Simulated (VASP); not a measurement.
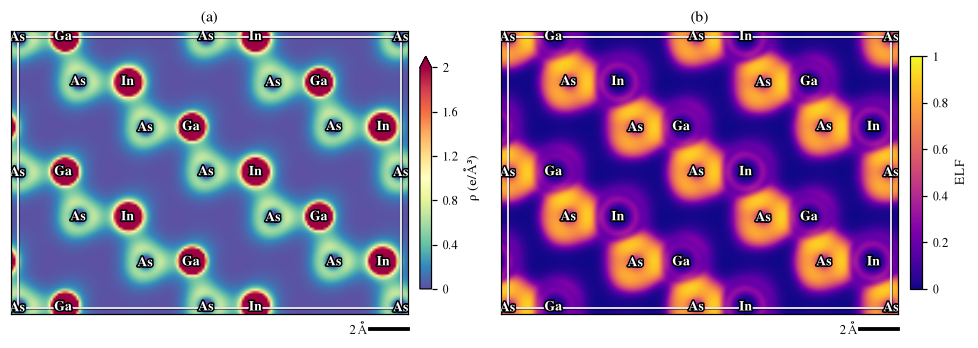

*In3Ga5As8. (a) valence pseudo-density; (b) electron localisation function on the (110) plane of the conventional cell.*

Space group R3m.

The calculation used VASP, Kohn-Sham DFT of a periodic cell, TB-mBJ, VASP PAW PBE potentials, recommended.

```
CELL_PARAMETERS angstrom
5.82634 -5.82634 0.00000
-5.82634 0.00000 -5.82634
11.67912 11.67912 -11.67912
ATOMIC_POSITIONS crystal
In 0.83387 0.66774 0.66615
In 0.50054 0.00107 0.99948
In 0.16720 0.33441 0.33282
In 0.50054 0.49946 0.99948
In 0.83387 0.16613 0.66615
In 0.16720 0.83280 0.33282
In 0.99893 0.49946 0.99948
In 0.66559 0.83280 0.33282
In 0.33226 0.16613 0.66615
Ga 0.66667 0.33333 0.83358
Ga 0.33333 0.66667 0.16691
Ga 0.00000 0.00000 0.50024
Ga 0.66644 0.83322 0.83332
Ga 0.99977 0.49989 0.49998
Ga 0.33311 0.16655 0.16665
Ga 0.16678 0.83322 0.83332
Ga 0.50011 0.49989 0.49998
Ga 0.83345 0.16655 0.16665
Ga 0.33333 0.66667 0.66665
Ga 0.66667 0.33333 0.33332
Ga 0.00000 0.00000 0.99998
Ga 0.16678 0.33356 0.83332
Ga 0.83345 0.66689 0.16665
Ga 0.50011 0.00023 0.49998
As 0.66667 0.33333 0.71369
As 0.33333 0.66667 0.04703
As 0.00000 0.00000 0.38036
As 0.83336 0.66672 0.53696
As 0.50003 0.00006 0.87029
As 0.16669 0.33339 0.20362
As 0.65323 0.82662 0.71171
As 0.98657 0.49328 0.37838
As 0.31990 0.15995 0.04504
As 0.50003 0.49997 0.87029
As 0.83336 0.16664 0.53696
As 0.16669 0.83331 0.20362
As 0.17338 0.82662 0.71171
As 0.50672 0.49328 0.37838
As 0.84005 0.15995 0.04504
As 0.99994 0.49997 0.87029
As 0.66661 0.83331 0.20362
As 0.33328 0.16664 0.53696
As 0.17338 0.34677 0.71171
As 0.84005 0.68010 0.04504
As 0.50672 0.01343 0.37838
As 0.33333 0.66667 0.54169
As 0.00000 0.00000 0.87502
As 0.66667 0.33333 0.20836
```

Q: What do the fields say about this system?

A:
- Atoms in the plane: In, Ga and As.
- In–As (2.59 Å): ρ at the midpoint is about 0.46 e/Å³; the ELF is about 0.65 at the midpoint.
- Ga–As (2.49 Å): ρ is about 0.5 e/Å³ halfway; the ELF peaks at about 0.90 between the atoms (localised, covalent bonding).
- In–As (2.61 Å): ρ is about 0.45 e/Å³ halfway; the ELF is about 0.65 at the midpoint.
- Between the atoms the lowest density in this plane is 0.01 e/Å³.

Q: Metal or insulator at this level of theory?

A: It is gapped, with a Kohn–Sham gap of 0.78 eV on the k-point mesh, an upper bound to the gap of this method.

The TB-mBJ single point behind this (16 atoms in its input) needed 37 min on one MPI rank of Intel Xeon Platinum 8559C (Emerald Rapids). Command: `mpirun -np 1 vasp_std > vasp.out`. The host was shared with other jobs, which can slow a run.
